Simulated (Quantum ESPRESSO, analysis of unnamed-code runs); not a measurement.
**SiC (F-43m):B_Si (−1), modes by finite differences (Quantum ESPRESSO)**

Aim: the highest vibrational modes at B_Si in SiC (F-43m), charge −1, from forces under small displacements. Model: a cell of 54 host atoms with 1 Si taken out and 1 B put in.

Program: Quantum ESPRESSO 7.5. Level of theory: Quantum ESPRESSO plane-wave DFT, LDA, GBRV 1.5 LDA potentials; relaxation and finite-displacement force constants of a defect supercell. Results are calculated unless marked as measured.

**1. Starting point**

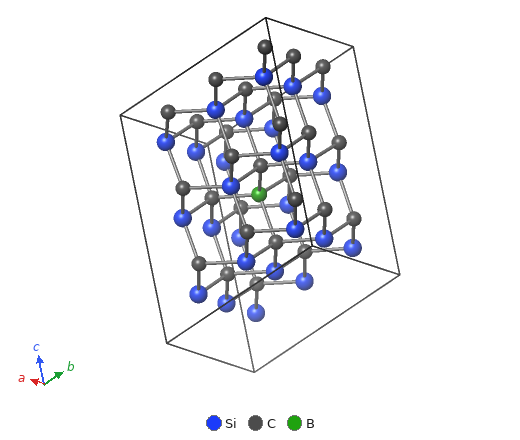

The cell as given, slightly off an axis (silicon blue, carbon dark grey, boron green).

The cell holds 54 atoms: 26 Si, 27 C and 1 B. Its edges and angles: a = 9.182 Å, b = 9.182 Å, c = 9.182 Å, α = 60.0°, β = 60.0°, γ = 60.0°. It derives from SiC. Nearest the centre at fractional (0.333, 0.667, 0.667): B35 at 0.04 Å, C18 at 1.86 Å, C36 at 1.87 Å, C30 at 1.88 Å, C34 at 1.89 Å, Si17 at 3.03 Å, Si25 at 3.05 Å, Si47 at 3.05 Å. The cell carries charge −1.

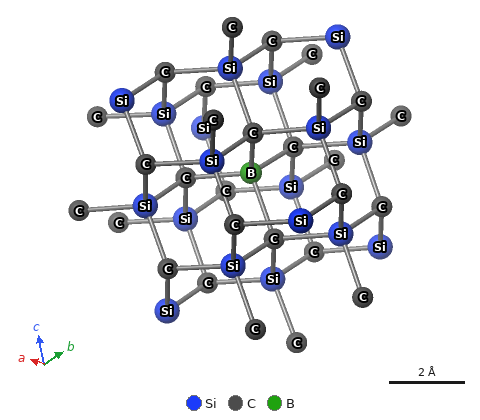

The atoms within 5 Å of the centre.

The host's cell was relaxed beforehand at this level; the supercell's shortest repeat is 9.2 Å, and it is sampled at the zone centre.

**2. Relaxation**

Harmonic modes want a structure without forces; the start is slightly displaced and has no symmetry.

pw.in reads:

```
&CONTROL
  calculation = 'relax'
  prefix = 'pwscf'
  outdir = './tmp'
  pseudo_dir = './pseudo'
  tprnfor = .true.
  disk_io = 'low'
  nstep = 90
  forc_conv_thr = 0.00047
  etot_conv_thr = 0.0001
/
&SYSTEM
  ibrav = 0
  nat = 54
  ntyp = 3
  ecutwfc = 45
  ecutrho = 360
  nbnd = 116
  occupations = 'smearing'
  smearing = 'fd'
  degauss = 0.00073499
  tot_charge = -1
  nosym = .true.
/
&ELECTRONS
  conv_thr = 5d-08
  electron_maxstep = 100
  mixing_beta = 0.5
/
&IONS
  ion_dynamics = 'bfgs'
/
ATOMIC_SPECIES
Si    28.0850 si_lda_v1.uspp.F.UPF
C     12.0110 c_lda_v1.2.uspp.F.UPF
B     10.8100 b_lda_v1.4.uspp.F.UPF
CELL_PARAMETERS angstrom
   0.0000000000    6.4926495707    6.4926495707
   6.4926495707    0.0000000000    6.4926495707
   6.4926495707    6.4926495707    0.0000000000
ATOMIC_POSITIONS crystal
Si     0.0000270046   -0.0006603466    0.0006631887
C      0.0826913857    0.0816842751    0.0829248529
Si     0.0009101043   -0.0020472514    0.3355195348
C      0.0850281776    0.0824630069    0.4161035069
Si    -0.0012303923    0.0011628116    0.6657473941
C      0.0804487635    0.0851606713    0.7497790244
Si    -0.0014208953    0.3304992592   -0.0015583300
C      0.0824541572    0.4181725462    0.0812843217
Si    -0.0033042463    0.3308230973    0.3362057121
C      0.0840304689    0.4162313094    0.4158574791
Si     0.0000853235    0.3309873324    0.6654775874
C      0.0845603376    0.4135740111    0.7512239950
Si     0.0003850252    0.6649333466    0.0016581851
C      0.0836636467    0.7498170420    0.0832582258
Si     0.0030727280    0.6667332351    0.3304365125
C      0.0862511114    0.7473579661    0.4157343246
Si     0.0039323083    0.6644954107    0.6673559305
C      0.0854709368    0.7491947253    0.7480345517
Si     0.3342634333   -0.0010837752    0.0006476310
C      0.4167771140    0.0816619002    0.0865463118
Si     0.3327105008    0.0009168614    0.3328857841
C      0.4171422394    0.0824044881    0.4148527306
Si     0.3320891537   -0.0018135731    0.6705566583
C      0.4160303232    0.0793665796    0.7521308876
Si     0.3352080278    0.3343627267   -0.0020994569
C      0.4150665573    0.4174152533    0.0841774799
Si     0.3348878218    0.3307899767    0.3352986623
C      0.4172852497    0.4157690671    0.4168626719
Si     0.3322610003    0.3343790483    0.6651651650
C      0.4192805427    0.4155616242    0.7500802346
Si     0.3337407037    0.6654740940    0.0011367936
C      0.4161189586    0.7518954992    0.0838685668
Si     0.3332748470    0.6628248868    0.3341927563
C      0.4176265111    0.7469610484    0.4150033878
B      0.3347760964    0.6633023695    0.6704099758
C      0.4181941950    0.7496114827    0.7489470174
Si     0.6674440134    0.0008455568   -0.0012531086
C      0.7481139078    0.0850364926    0.0828313192
Si     0.6657079683    0.0015590059    0.3318558508
C      0.7523366067    0.0814420285    0.4165758305
Si     0.6657437638    0.0006488780    0.6662241139
C      0.7514198887    0.0827517152    0.7459662151
Si     0.6680864404    0.3278795444    0.0005361501
C      0.7490490272    0.4194173464    0.0823309502
Si     0.6661830767    0.3367028378    0.3302663661
C      0.7479421787    0.4180916579    0.4185724586
Si     0.6669939230    0.3355441474    0.6640865112
C      0.7496516119    0.4151822982    0.7502301226
Si     0.6673660159    0.6688715308   -0.0036512839
C      0.7513091733    0.7487216106    0.0842557335
Si     0.6664442851    0.6655947437    0.3328009724
C      0.7492108603    0.7500962291    0.4165888255
Si     0.6692377892    0.6679169214    0.6622314841
C      0.7499474010    0.7508319257    0.7476173210
K_POINTS gamma
```

Launch:

```sh
OMP_NUM_THREADS=1 mpirun -n 4 pw.x -in pw.in > pw.out
```

The log of the run:

```text
[shortened: banners, details of potentials and solvers, and blank lines are left out]
     gamma-point specific algorithms are used
     bravais-lattice index     =            0
     lattice parameter (alat)  =      17.3515  a.u.
     unit-cell volume          =    3693.9625 (a.u.)^3
     number of atoms/cell      =           54
     number of atomic types    =            3
     number of electrons       =       216.00
     number of Kohn-Sham states=          116
     kinetic-energy cutoff     =      45.0000  Ry
     charge density cutoff     =     360.0000  Ry
     scf convergence threshold =      5.0E-08
     mixing beta               =       0.5000
     number of iterations used =            8  plain     mixing
     energy convergence thresh.=      1.0E-04
     force convergence thresh. =      4.7E-04
     Exchange-correlation=  SLA  PZ   NOGX NOGC
                           (   1   1   0   0   0   0   0)
     nstep                     =           90
     crystal axes: (cart. coord. in units of alat)
               a(1) = (   0.000000   0.707107   0.707107 )
               a(2) = (   0.707107   0.000000   0.707107 )
               a(3) = (   0.707107   0.707107   0.000000 )
     PseudoPot. # 1 for Si read from file:
     si_lda_v1.uspp.F.UPF
     Pseudo is Ultrasoft + core correction, Zval =  4.0
[...]
PseudoPot. # 2 for C  read from file:
     c_lda_v1.2.uspp.F.UPF
     Pseudo is Ultrasoft + core correction, Zval =  4.0
     PseudoPot. # 3 for B  read from file:
     b_lda_v1.4.uspp.F.UPF
     Pseudo is Ultrasoft + core correction, Zval =  3.0
     atomic species   valence    mass     pseudopotential
     Si                4.00    28.08500     Si( 1.00)
     C                 4.00    12.01100     C ( 1.00)
     B                 3.00    10.81000     B ( 1.00)
     No symmetry found
     site n.     atom                  positions (alat units)
         1        Si     tau(   1) = (   0.0000020   0.0004880  -0.0004478  )
         2        C      tau(   2) = (   0.1163962   0.1171084   0.1162311  )
         3        Si     tau(   3) = (   0.2358005   0.2378917  -0.0008041  )
         4        C      tau(   4) = (   0.3525398   0.3543536   0.1184342  )
[...]
number of k points=     1  Fermi-Dirac smearing, width (Ry)=  0.0007
                       cart. coord. in units 2pi/alat
        k(    1) = (   0.0000000   0.0000000   0.0000000), wk =   2.0000000
     Dense  grid:   212896 G-vectors     FFT dimensions: ( 108, 108, 108)
     Smooth grid:    75271 G-vectors     FFT dimensions: (  75,  75,  75)
     starting charge     214.9832, renormalised to     216.0000
     Self-consistent Calculation
     iteration #  1     ecut=    45.00 Ry     beta= 0.50
     total energy              =    -564.16566685 Ry
     estimated scf accuracy    <      12.97157935 Ry
     iteration #  2     ecut=    45.00 Ry     beta= 0.50
     total energy              =    -567.19223567 Ry
     estimated scf accuracy    <       0.47391291 Ry
     iteration #  3     ecut=    45.00 Ry     beta= 0.50
     total energy              =    -567.18110474 Ry
     estimated scf accuracy    <       0.12204578 Ry
[...]
c_bands:  2 eigenvalues not converged
[...]
[... 62 further cycles ...]
[...]
estimated scf accuracy    <       0.00000035 Ry
     iteration #  4     ecut=    45.00 Ry     beta= 0.50
     total energy              =    -567.26837601 Ry
     estimated scf accuracy    <       0.00000003 Ry
     iteration #  5     ecut=    45.00 Ry     beta= 0.50
     total energy              =    -567.26837601 Ry
     estimated scf accuracy    <          5.4E-09 Ry
     iteration #  6     ecut=    45.00 Ry     beta= 0.50
     End of self-consistent calculation
          k = 0.0000 0.0000 0.0000 (  9442 PWs)   bands (ev):
    -6.0460  -4.0077  -3.9753  -3.9752  -3.9748  -3.9011  -3.9004  -3.9001
    -3.7699  -3.2164  -3.2161  -3.1808  -3.1805  -3.1802  -2.9933  -1.2809
    -1.2807  -1.2800  -1.2603  -1.2597  -1.2593  -1.2104  -1.2099  -1.1086
    -1.0028  -1.0009  -1.0004   2.2560   2.2566   2.2571   2.2742   2.2753
[...]
the Fermi energy is    10.7673 ev
!    total energy              =    -567.26837601 Ry
     estimated scf accuracy    <          3.4E-10 Ry
     smearing contrib. (-TS)   =       0.00000000 Ry
     internal energy E=F+TS    =    -567.26837601 Ry
     The total energy is F=E-TS. E is the sum of the following terms:
     one-electron contribution =     152.20448173 Ry
     hartree contribution      =      63.83058607 Ry
     xc contribution           =    -219.08590231 Ry
     ewald contribution        =    -564.21754150 Ry
     convergence has been achieved in   6 iterations
     Forces acting on atoms (cartesian axes, Ry/au):
     atom    1 type  1   force =    -0.00014587    0.00020540   -0.00001473
     atom    2 type  2   force =     0.00013523    0.00005583   -0.00004861
     atom    3 type  1   force =     0.00021279    0.00024574    0.00003074
     atom    4 type  2   force =     0.00001422   -0.00006891    0.00044258
[...]
Total force =     0.002564     Total SCF correction =     0.000036
     Energy error            =      1.8E-05 Ry
     Gradient error          =      6.3E-04 Ry/Bohr
     number of scf cycles    =  10
     number of bfgs steps    =   9
     energy             old  =    -567.2683579380 Ry
     energy             new  =    -567.2683760124 Ry
     CASE: energy            _new < energy            _old
     new trust radius        =       0.0017124015 bohr
     new conv_thr            =       0.0000000005 Ry
ATOMIC_POSITIONS (crystal)
Si               0.0005713123       -0.0009181518       -0.0005911416
C                0.0836062493        0.0827468492        0.0830321094
Si               0.0005866964       -0.0009379075        0.3333199250
C                0.0835175201        0.0828084313        0.4164158168
[...]
Self-consistent Calculation
     iteration #  1     ecut=    45.00 Ry     beta= 0.50
     total energy              =    -567.26838339 Ry
     estimated scf accuracy    <       0.00000683 Ry
     iteration #  2     ecut=    45.00 Ry     beta= 0.50
     total energy              =    -567.26838441 Ry
     estimated scf accuracy    <       0.00000088 Ry
     iteration #  3     ecut=    45.00 Ry     beta= 0.50
     total energy              =    -567.26838467 Ry
     estimated scf accuracy    <       0.00000016 Ry
     iteration #  4     ecut=    45.00 Ry     beta= 0.50
     total energy              =    -567.26838470 Ry
     estimated scf accuracy    <       0.00000002 Ry
     iteration #  5     ecut=    45.00 Ry     beta= 0.50
     total energy              =    -567.26838470 Ry
     estimated scf accuracy    <          2.5E-09 Ry
     iteration #  6     ecut=    45.00 Ry     beta= 0.50
     End of self-consistent calculation
          k = 0.0000 0.0000 0.0000 (  9442 PWs)   bands (ev):
    -6.0460  -4.0086  -3.9750  -3.9750  -3.9748  -3.9008  -3.9005  -3.9003
    -3.7698  -3.2162  -3.2160  -3.1808  -3.1806  -3.1802  -2.9935  -1.2812
    -1.2808  -1.2803  -1.2596  -1.2593  -1.2591  -1.2106  -1.2102  -1.1087
    -1.0022  -1.0010  -1.0006   2.2564   2.2568   2.2570   2.2744   2.2750
[...]
the Fermi energy is    10.7671 ev
!    total energy              =    -567.26838470 Ry
     estimated scf accuracy    <          2.3E-10 Ry
     smearing contrib. (-TS)   =       0.00000000 Ry
     internal energy E=F+TS    =    -567.26838470 Ry
     The total energy is F=E-TS. E is the sum of the following terms:
     one-electron contribution =     152.20517094 Ry
     hartree contribution      =      63.83017274 Ry
     xc contribution           =    -219.08589643 Ry
     ewald contribution        =    -564.21783195 Ry
     convergence has been achieved in   6 iterations
     Forces acting on atoms (cartesian axes, Ry/au):
     atom    1 type  1   force =    -0.00002047    0.00011532    0.00003578
     atom    2 type  2   force =     0.00002389   -0.00002586   -0.00008593
     atom    3 type  1   force =     0.00014979    0.00023843    0.00001114
     atom    4 type  2   force =     0.00000974    0.00002815    0.00032923
[...]
Total force =     0.001866     Total SCF correction =     0.000029
     Energy error            =      8.7E-06 Ry
     Gradient error          =      3.6E-04 Ry/Bohr
     bfgs converged in  11 scf cycles and  10 bfgs steps
     (criteria: energy <  1.0E-04 Ry, force <  4.7E-04 Ry/Bohr)
     End of BFGS Geometry Optimization
     Final energy             =    -567.2683847030 Ry
Begin final coordinates
ATOMIC_POSITIONS (crystal)
Si               0.0005713123       -0.0009181518       -0.0005911416
C                0.0836062493        0.0827468492        0.0830321094
Si               0.0005866964       -0.0009379075        0.3333199250
C                0.0835175201        0.0828084313        0.4164158168
[...]
End final coordinates
   JOB DONE.
```

Elapsed: 5.6 min, on 4 MPI ranks of Intel Xeon Platinum 8259CL at 2.50GHz (Skylake/Cascade Lake), shared host; peak memory 1.3 GiB.

The steps of the relaxation:

```csv
step,energy less that of the first step (eV)
0,0.0000
1,-0.5844
2,-0.7901
3,-0.8417
4,-0.8540
5,-0.8562
6,-0.8572
7,-0.8580
8,-0.8584
9,-0.8587
10,-0.8588
```

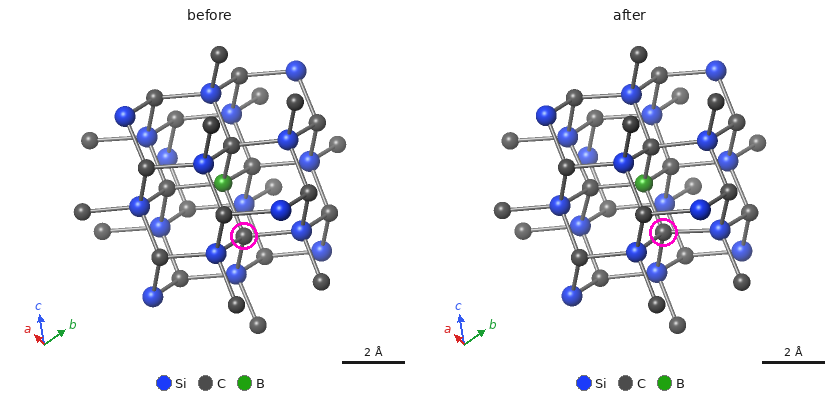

Before and after: the atoms that start within 5 Å of the centre. C34, which moves most, is ringed if it is among them.

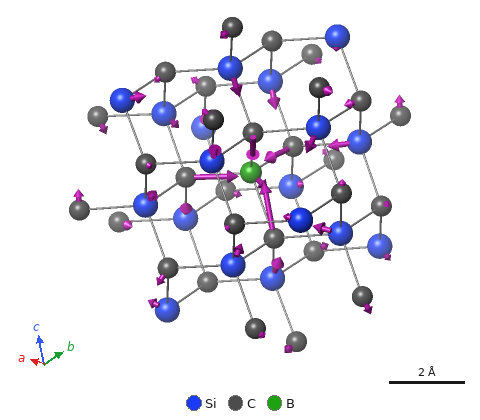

Displacements in the relaxation near the centre, exaggerated; the longest in the cell stands for 0.12 Å.

The atoms that moved most (Å):

```csv
atom,dx,dy,dz,length
C34,0.084,0.065,-0.047,0.116
C30,0.060,-0.077,0.047,0.108
C36,-0.055,-0.062,-0.068,0.107
C18,-0.047,0.058,0.048,0.089
Si53,0.022,-0.015,-0.053,0.059
Si33,0.041,0.023,0.031,0.056
Si5,-0.034,0.041,-0.009,0.054
Si13,-0.032,-0.020,0.034,0.051
```

From the first step to the last the energy fell by 0.859 eV, and the largest move was 0.12 Å (C34).

**3. Displaced atoms**

Forces at +u and −u give one row of force constants by a central difference; the threshold is tighter, since small differences of forces are read.

5 atoms, the light atom and those nearest to it (C18, C30, C34, B35 and C36) are moved by ±0.015 Å along x, y and z, one at a time: 30 runs. The first:

pw.in reads:

```
&CONTROL
  calculation = 'scf'
  prefix = 'pwscf'
  outdir = './tmp'
  pseudo_dir = './pseudo'
  tprnfor = .true.
  disk_io = 'low'
/
&SYSTEM
  ibrav = 0
  nat = 54
  ntyp = 3
  ecutwfc = 45
  ecutrho = 360
  nbnd = 116
  occupations = 'smearing'
  smearing = 'fd'
  degauss = 0.00073499
  tot_charge = -1
  nosym = .true.
/
&ELECTRONS
  conv_thr = 1d-09
  electron_maxstep = 100
  mixing_beta = 0.5
  startingpot = 'file'
  startingwfc = 'file'
/
ATOMIC_SPECIES
Si    28.0850 si_lda_v1.uspp.F.UPF
C     12.0110 c_lda_v1.2.uspp.F.UPF
B     10.8100 b_lda_v1.4.uspp.F.UPF
CELL_PARAMETERS angstrom
   0.0000000000    6.4926495707    6.4926495707
   6.4926495707    0.0000000000    6.4926495707
   6.4926495707    6.4926495707    0.0000000000
ATOMIC_POSITIONS crystal
Si     0.0005713123   -0.0009181518   -0.0005911416
C      0.0836062493    0.0827468492    0.0830321094
[... 15 atom lines left out ...]
C      0.0961166896    0.7459837806    0.7462662030
[... 4 atom lines left out ...]
Si     0.3342030513   -0.0052924444    0.6669274124
[... 6 atom lines left out ...]
C      0.4123972629    0.4296721412    0.7451620301
[... 3 atom lines left out ...]
C      0.4125475248    0.7448223557    0.4300493374
B      0.3336953293    0.6660582115    0.6663067864
C      0.4124454695    0.7448324912    0.7452234300
[... 17 atom lines left out ...]
C      0.7504043208    0.7493611528    0.7496032294
K_POINTS gamma
```

The log of the run:

```text
[shortened: banners, details of potentials and solvers, and blank lines are left out]
[banner, memory and clock lines left out]
     gamma-point specific algorithms are used
     bravais-lattice index     =            0
     lattice parameter (alat)  =      17.3515  a.u.
     unit-cell volume          =    3693.9625 (a.u.)^3
     number of atoms/cell      =           54
     number of atomic types    =            3
     number of electrons       =       216.00
     number of Kohn-Sham states=          116
     kinetic-energy cutoff     =      45.0000  Ry
     charge density cutoff     =     360.0000  Ry
     scf convergence threshold =      1.0E-09
     mixing beta               =       0.5000
     number of iterations used =            8  plain     mixing
     Exchange-correlation=  SLA  PZ   NOGX NOGC
                           (   1   1   0   0   0   0   0)
     crystal axes: (cart. coord. in units of alat)
               a(1) = (   0.000000   0.707107   0.707107 )
[...]
The initial density is read from file :
     ./tmp/pwscf.save/charge-density
     Self-consistent Calculation
     iteration #  1     ecut=    45.00 Ry     beta= 0.50
     total energy              =    -567.26563670 Ry
     estimated scf accuracy    <       0.00901736 Ry
     iteration #  2     ecut=    45.00 Ry     beta= 0.50
[...]
total energy              =    -567.26820335 Ry
     estimated scf accuracy    <          1.5E-09 Ry
     iteration # 10     ecut=    45.00 Ry     beta= 0.50
[...]
k = 0.0000 0.0000 0.0000 (  9442 PWs)   bands (ev):
    -6.0462  -4.0081  -3.9756  -3.9753  -3.9746  -3.9017  -3.9007  -3.9003
[...]
the Fermi energy is    10.7663 ev
!    total energy              =    -567.26820335 Ry
     estimated scf accuracy    <          1.0E-10 Ry
[...]
convergence has been achieved in  10 iterations
     Forces acting on atoms (cartesian axes, Ry/au):
     atom    1 type  1   force =    -0.00030080    0.00002959   -0.00004956
[...]
Total force =     0.015147     Total SCF correction =     0.000019
```

Run time: 38 s. Hardware: 4 MPI ranks; peak memory 0.9 GiB.

Force on B35 when it is itself moved (eV/Å):

```csv
move,Fx,Fy,Fz
−x,0.2436,0.0052,-0.0055
+x,-0.2321,0.0048,-0.0051
−y,0.0059,0.2429,-0.0057
+y,0.0056,-0.2329,-0.0049
−z,0.0055,0.0046,0.2325
+z,0.0060,0.0054,-0.2431
```

The 30 runs took 19 min together.

**4. The modes**

The force constants among the moved atoms are symmetrised, corrected on the diagonal by the sum over all atoms, weighted by the masses and diagonalised.

Frequencies (cm⁻¹): 510, 510, 510, 620, 621, 622, 705, 705, 705, 708, 765, 765, 827, 827, 827.

The highest, neighbours within 1.3 cm⁻¹ together:

```csv
mode (cm⁻¹),modes,mostly on,share
827,3,4 C atoms,0.75
765,2,4 C atoms,1.00
708,1,4 C atoms,1.00
705,3,4 C atoms,1.00
622,1,4 C atoms,0.73
620,2,4 C atoms,0.73
```

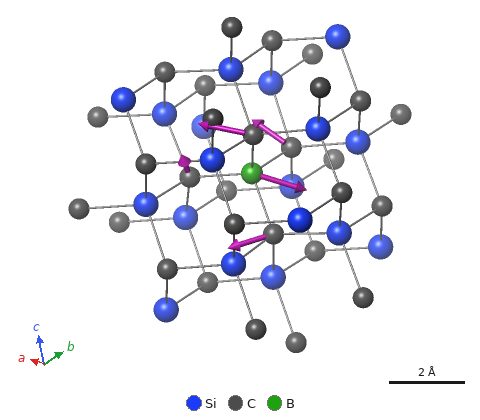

Displacements in the mode at 827 cm⁻¹; arrows are exaggerated.

With one mass changed (modes that lie mostly on that atom and can be followed):

```csv
atom,new mass (u),mode (cm⁻¹),with the new mass (cm⁻¹),old over new
B35,10.013,510,519,0.983
B35,10.013,510,518,0.983
B35,10.013,510,519,0.983
```

**5. Summary of results**

* atoms displaced: 5
* highest modes: 827 (3 modes), 765 (2 modes), 708, 705 (3 modes) cm⁻¹
* highest mode lies on: 4 C atoms, share 0.75

What this shows: The highest mode lies at 827 cm⁻¹, with a share of 0.75 on 4 C atoms. In the relaxed cell the nearest neighbours of B35 are C34 at 1.77 Å, C30 at 1.77 Å and C18 at 1.77 Å. A mass of 10.01 u on B35 moves the 510 cm⁻¹ mode to 519 cm⁻¹, a ratio of 0.983 against 0.962 for the atom alone on a fixed wall. The host's spectrum isn't part of this session; modes inside it are discrete here only because the other atoms are held. The runs told in this session's steps took 24 min of wall time together, on 4 MPI ranks. Limits: harmonic modes at zero temperature, one cell at the zone centre, and LDA's own bond lengths, which move frequencies by a few per cent; hydrogen in a bridge or a short hydrogen bond is strongly anharmonic, and modes on the outer displaced atoms depend on the cut.

[Logs are printed without paths, hosts, clocks, repeated set-up lines and the standing remarks that a program may print on its own settings, such as how far it seeks lower states.]

[Hosts, paths, dates, database ids (printed as entryN), source tags and the programs' standing remarks are cut or masked in the printed files.]
